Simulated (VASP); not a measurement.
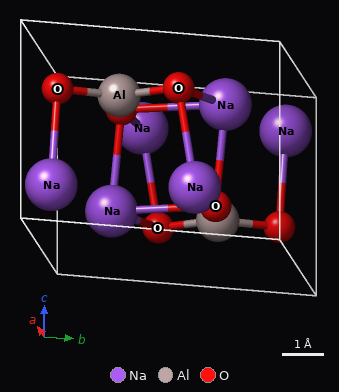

Starting structure of a crystal of Na$_{3}$AlO$_{3}$ (a generated structure, set up in P6_3/m). Style: ball-and-stick. Shown: the cell of the calculation, from a free direction.

The run lets cell and atoms move.

The calculation used VASP 6.6.1, Kohn-Sham DFT of a periodic cell, PBE, VASP PAW PBE potentials, recommended.

Input
```
  PREC = Accurate
  ENCUT = 520
  EDIFF = 1E-6
  ISMEAR = 0
  SIGMA = 0.03
  LREAL = F
  LASPH = T
  NELM = 120
  ALGO = Normal
  ISIF = 3
  LWAVE = F
  LCHARG = F
  GGA = PE
  IBRION = 2
  NSW = 90
  EDIFFG = -0.01
  KPAR = 8
```

Command:
```bash
cat potpaw_PBE.64/Na_pv/POTCAR potpaw_PBE.64/Al/POTCAR potpaw_PBE.64/O/POTCAR > POTCAR
mpirun -np 8 vasp_std > vasp.out
```

The structure:
```
CELL_PARAMETERS angstrom
6.91251 0.00000 0.00000
-3.45626 5.98641 0.00000
0.00000 0.00000 4.98900
ATOMIC_POSITIONS crystal
Na 0.66090 0.74268 0.75000
Na 0.08179 0.33910 0.75000
Na 0.25732 0.91821 0.75000
Na 0.33910 0.25732 0.25000
Na 0.91821 0.66090 0.25000
Na 0.74268 0.08179 0.25000
Al 0.66667 0.33333 0.75000
Al 0.33333 0.66667 0.25000
O 0.40388 0.30466 0.75000
O 0.69534 0.09921 0.75000
O 0.90079 0.59612 0.75000
O 0.09921 0.40388 0.25000
O 0.59612 0.69534 0.25000
O 0.30466 0.90079 0.25000
```

Question: Where does the relaxation end?

Answer: The energy falls by 1.3 meV per atom in 19 geometry steps. Largest force component: 0.082 eV/Å at the start, 0.0092 eV/Å at the end. The pressure goes from −0.09 to −0.02 GPa. The largest moves relative to the cell, 0.061 Å, are those of O atoms. By element the largest moves are O 0.061 Å, Na 0.049 Å. Al stays in place. Cell: a = b 6.913 → 6.975 Å (+0.9 %), c 4.989 → 4.917 Å (−1.4 %). Volume +0.4 %. Among the contacts that change: Na–O 2.635 → 2.757 Å, Al–Na 2.850 → 2.924 Å, Na–O 2.527 → 2.491 Å, Na–Na 3.273 → 3.244 Å. Bond angles that change, for instance: Na–O–Al 87.8° → 91.0°, Na–O–Al 169.3° → 166.2°, Na–O–Na 166.3° → 168.7°. The space group stays P6_3/m (No. 176).

After the run, drawn alike:

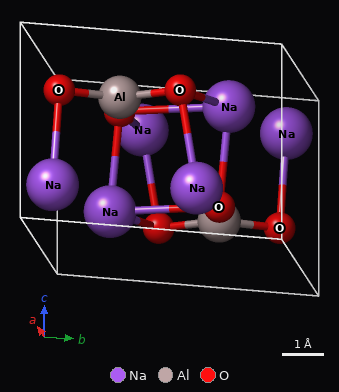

Time and hardware: the PBE cell relaxation behind this (14 atoms in its input) took 3.4 min (wall time) on 8 MPI ranks of AMD EPYC 9R45 (Zen 5). The host was shared with other jobs.
